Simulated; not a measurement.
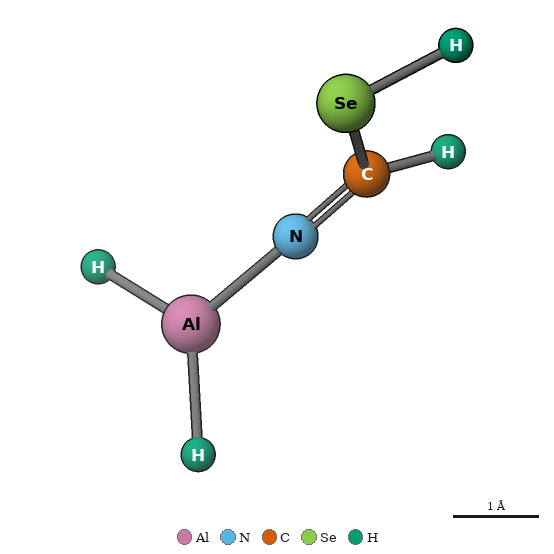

The structure as it stands in the input.

The calculation was set up as follows.

```yaml
crystal:
  periodic: [false, false, false]
  atoms:
    - {symbol: Al, position_ang: [0.007754, 2.010045, -0.314811]}
    - {symbol: N, position_ang: [-0.198138, 0.297492, -0.006701]}
    - {symbol: C, position_ang: [-0.289868, -0.914964, 0.199255]}
    - {symbol: Se, position_ang: [1.202677, -2.132366, 0.052489]}
    - {symbol: H, position_ang: [-0.221089, 2.512435, -1.793993]}
    - {symbol: H, position_ang: [0.384162, 2.927087, 0.914042]}
    - {symbol: H, position_ang: [-1.214117, -1.432894, 0.484663]}
    - {symbol: H, position_ang: [0.420820, -3.323936, 0.409255]}
basis:
  gaussian: {orbitals: def2-SVP}
magnetization: {spin_polarized: true, initial_magnetization: 0}
hamiltonian: {xc: {name: PBE}}
md: {timestep: 2 fs, n_steps: 50, ensemble: nvt_nose_hoover, temperature: 1000, initial_velocities: maxwell_boltzmann, seed: 29}
```

It was started with:

```sh
dft run in.yaml --threads 2 --pin off --events-out ev --progress --plain --max-ram 4352MiB
```

Result (its end):

```
mean field -74509.12790912 eV, -2738.1599465592 hartree, gradient 1.1e-5 eV, S^2 0.000000; 1 other end points of the search recorded, 0 dependent functions left out
the calculation of the forces begins
reference -74509.12794974 eV, -2738.1599480520 hartree; 32, 32 occupied and 66, 66 virtual orbitals, 1101 factors
md step    50: t =   100.00 fs  T =   625.9 K  F+E_penalty+E_count = -74509.12790912 eV  E_kin = 0.485411 eV  conserved = -74508.85545058 eV  (34 SCF iters)
Total energy: -74509.12794974 eV, -2738.1599480520 hartree
Atom 0 at    -0.205482     2.178866    -0.294090 Å, force     0.709577    -0.376231     1.026562 eV/Å
Atom 1 at     0.232148     0.384436    -0.100260 Å, force    -0.822932     2.548768    -0.183353 eV/Å
Atom 2 at    -0.222067    -0.736093     0.142325 Å, force     4.923836    -0.811977    -0.964944 eV/Å
Atom 3 at     1.199145    -2.242084     0.072693 Å, force    -0.505316     0.502618    -0.056764 eV/Å
Atom 4 at    -0.807775     2.615735    -1.642344 Å, force    -0.285936     0.119642    -0.726052 eV/Å
Atom 5 at     0.176315     3.321470     0.840725 Å, force    -0.081449    -0.655281    -0.346574 eV/Å
Atom 6 at    -1.106775    -1.101225     0.477291 Å, force    -3.719061    -1.223685     1.186433 eV/Å
Atom 7 at     0.305434    -3.415939     0.179226 Å, force    -0.218721    -0.103854     0.064692 eV/Å
Dipole moment:    -0.417126    -0.032812     0.089268 e Å
```

Self-consistency was reached.

Timing: the run behind this (8 atoms in its input) took 2.3 min of wall time on 2 threads of Arm Neoverse V2. The host was shared, and the program was a development build.
